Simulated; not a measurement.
# Calculations on Zr₃Nb₆Ni₁₁

Part 1: Relaxation

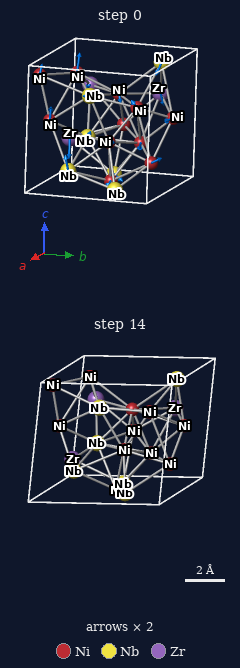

The structure of an amorphous cell of composition Zr$_{3}$Nb$_{6}$Ni$_{11}$ (coarse preliminary run) before (top) and after (bottom) a relaxation, at one scale. The blue arrows give the displacements (the part carried along by the change of the cell is left out), 2 times their true length.

The picture is a ball-and-stick view of the cell of the calculation, seen slightly off an axis.

Case: the quenched liquid.

All numbers below come from an electronic-structure code, DFT PBE, scalar-relativistic, plane waves, PAW. Set-up: plane-wave cutoff 420 eV; k-point mesh 2 × 2 × 2; occupations gaussian; smearing width 0.1 eV; mesh shifted by (0.5, 0.5, 0.5); no spin polarisation; cell and atoms relaxed; force threshold 0.04 eV/Å; at most 70 steps.

Summarise the run.

The energy falls by 123 meV per atom in 10 accepted moves (14 points after the start). The largest force component left free by the constraints goes from 1.1 to 0.02 eV/Å. The pressure goes from −1.32 to −0.17 GPa. The line search rejected the trial steps at points 9, 12 of the run, counted from 0. The SCF was repeated twice at an unchanged geometry on a basis and grid sized afresh for the cell, which shifted the energy by 1.1 meV per atom at most. The atom that moves furthest relative to the cell is a Zr atom (0.60 Å roughly along [2 1 −3]). By element the largest moves are Zr 0.60 Å, Ni 0.54 Å, Nb 0.45 Å. Cell: a 6.825 → 6.634 Å (−2.8 %), b 6.686 → 7.254 Å (+8.5 %), c 6.709 → 6.328 Å (−5.7 %), α 90.5° → 82.2°, β 95.0° → 95.6°, γ 92.3° → 90.2°. Volume −1.5 %. Near-neighbour distances that change, for instance: Ni–Zr 3.999 → 2.847 Å, Ni–Ni 2.572 → 3.510 Å, Zr–Zr 3.973 → 3.166 Å, Nb–Zr 4.030 → 3.291 Å. New near contacts form: Nb–Zr (4.03 → 3.29 Å), Ni–Zr (4.00 → 2.85 Å). The run took 5.1 min on 2 threads of AMD EPYC 7R13 Processor (Zen 3), with other jobs on the host, peak memory 1 GiB.

Limits of the set-up: the k-point mesh may be coarse for a cell with partly filled bands; the periodic images lie only 6.7 Å apart, so the values are limited by the cell's size.

Part 2: Dynamics

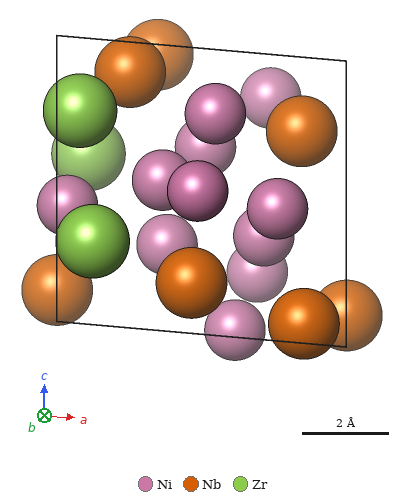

Starting frame of a dynamics run of an amorphous cell of composition Zr$_{3}$Nb$_{6}$Ni$_{11}$ (20 atoms in the cell). Style: spheres-only. Shown: the simulation cell, along the b axis.

Computed with an electronic-structure code, DFT PBE, scalar-relativistic, plane waves, PAW.

Input file:
```yaml
crystal:
  lattice:
    - [6.817346, -0.138431, -0.296609]
    - [-0.138431, 6.684364, -0.032214]
    - [-0.296609, -0.032214, 6.70197]
  atoms:
    - { symbol: Ni, position: [0.6925495629, 0.9549717948, 0.2351746032] }
    - { symbol: Ni, position: [0.3652526592, 0.4174326039, 0.5270438384] }
    - { symbol: Ni, position: [0.5477315017, 0.2496728548, 0.7756309016] }
    - { symbol: Ni, position: [0.762151599, 0.2365166334, 0.4624086439] }
    - { symbol: Ni, position: [0.6153131788, 0.6587190248, 0.0249713772] }
    - { symbol: Ni, position: [0.7388617182, 0.9510176729, 0.8475856047] }
    - { symbol: Ni, position: [0.7150350092, 0.6127035058, 0.3638857118] }
    - { symbol: Ni, position: [0.5135759395, 0.7228650726, 0.6568073559] }
    - { symbol: Ni, position: [0.4864342511, 0.0236689153, 0.4997945286] }
    - { symbol: Ni, position: [0.0368968842, 0.4651706623, 0.4089889378] }
    - { symbol: Ni, position: [0.3807766277, 0.7008554906, 0.302738847] }
    - { symbol: Nb, position: [0.8458997959, 0.5435746776, 0.740573113] }
    - { symbol: Nb, position: [0.853359166, 0.3089777588, 0.0682972616] }
    - { symbol: Nb, position: [0.3489567914, 0.945833595, 0.9640564061] }
    - { symbol: Nb, position: [0.0014573732, 0.7389110259, 0.1104017733] }
    - { symbol: Nb, position: [0.2535343712, 0.5284838006, 0.8948602134] }
    - { symbol: Nb, position: [0.4651774838, 0.3027597582, 0.1766483513] }
    - { symbol: Zr, position: [0.1095710975, 0.8199744894, 0.5961864954] }
    - { symbol: Zr, position: [0.1238090671, 0.0925223937, 0.2917146923] }
    - { symbol: Zr, position: [0.0803497058, 0.1869060014, 0.7444012123] }
  symmetry: { detect: false }
basis:
  ecutwfc: 320
kpoints:
  mp_grid: { grid: [1, 1, 1], shift: [0.25, 0.25, 0.25] }
hamiltonian:
  xc: pbe
scf:
  occupations: { method: fermi_dirac, width: 0.262 }
  lower_state_search: "off"
  convergence: { dr2_threshold: 1.0e-06 }
output:
  forces: true
  stress: true
md:
  timestep: 3.0
  n_steps: 24
  ensemble: nvt_langevin
  friction: 0.03
  temperature: 3040.0
  initial_velocities: maxwell_boltzmann
  seed: 46377
```

Run as
```bash
dft run input.yaml --threads 2 --pin off --max-ram 5120MiB --backend cpu --events-out ev --progress --plain --runs-dir out
```

Predict how the run goes.

Over the second half the temperature averages 2704 K (spread ±432 K). The potential energy in the second half lies on average 249 meV per atom above the first frame. The mean pressure there is 14.0 GPa. In the second half of the run the atoms are, in the root-mean-square, this far from where they began (common drift taken out): Ni 0.33 Å, Zr 0.27 Å, Nb 0.26 Å. The run lasts only 72 fs, too short to tell vibration from diffusion.

Along the run (each row but the first and the last is the mean over the interval that it begins):

```json
{"time (fs)": "0.0", "potential energy (meV/atom)": "0.0", "T (K)": "2888", "p (GPa)": "3.4"}
{"time (fs)": "9.0", "potential energy (meV/atom)": "32.4", "T (K)": "2623", "p (GPa)": "5.2"}
{"time (fs)": "18.0", "potential energy (meV/atom)": "93.4", "T (K)": "2769", "p (GPa)": "8.2"}
{"time (fs)": "27.0", "potential energy (meV/atom)": "176.4", "T (K)": "2506", "p (GPa)": "11.2"}
{"time (fs)": "36.0", "potential energy (meV/atom)": "239.6", "T (K)": "2208", "p (GPa)": "13.1"}
{"time (fs)": "45.0", "potential energy (meV/atom)": "252.7", "T (K)": "2458", "p (GPa)": "14.2"}
{"time (fs)": "54.0", "potential energy (meV/atom)": "246.6", "T (K)": "2935", "p (GPa)": "14.4"}
{"time (fs)": "63.0", "potential energy (meV/atom)": "251.8", "T (K)": "3078", "p (GPa)": "14.1"}
{"time (fs)": "72.0", "potential energy (meV/atom)": "265.1", "T (K)": "3123", "p (GPa)": "13.9"}
```

The paths of the atoms:

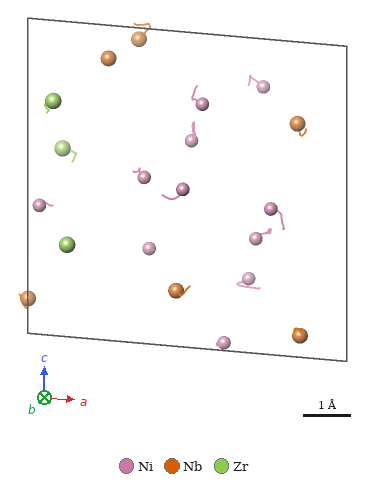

Limits of the set-up: the k-point mesh may be coarse for a cell with partly filled bands; the cutoff lies below the recommended one; the periodic images lie only 6.7 Å apart, so the values are limited by the cell's size.

Part 3: Dynamics

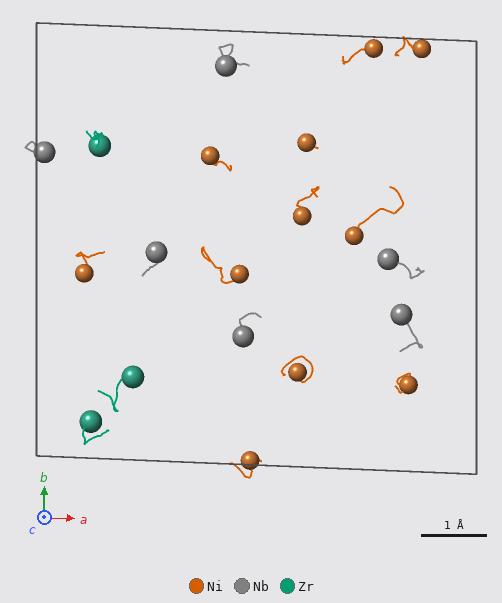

First-principles dynamics of an amorphous cell of composition Zr3Nb6Ni11 (20 atoms in the cell), 171 fs long. It starts from the last geometry of an earlier run, with fresh velocities. Lines trace each atom's path, in the colour of its element; spheres stand at the starting positions. Seen along the c axis in the simulation cell.

Level of theory: DFT PBE, scalar-relativistic, plane waves, PAW. Settings: plane-wave cutoff 420 eV; k-point mesh 1 × 1 × 1; Fermi-Dirac smearing 0.189 eV; set temperature 2190 K; time step 3 fs.

**What do the traces tell about the motion?**

Root-mean-square distances from the starting positions over the second half, with the common drift of all atoms taken out: Ni 0.49 Å, Zr 0.46 Å, Nb 0.44 Å. The run lasts only 171 fs, too short to tell vibration from diffusion.

Limits of the set-up: the k-point mesh may be coarse for a cell with partly filled bands; the periodic images lie only 6.7 Å apart, so the values are limited by the cell's size.
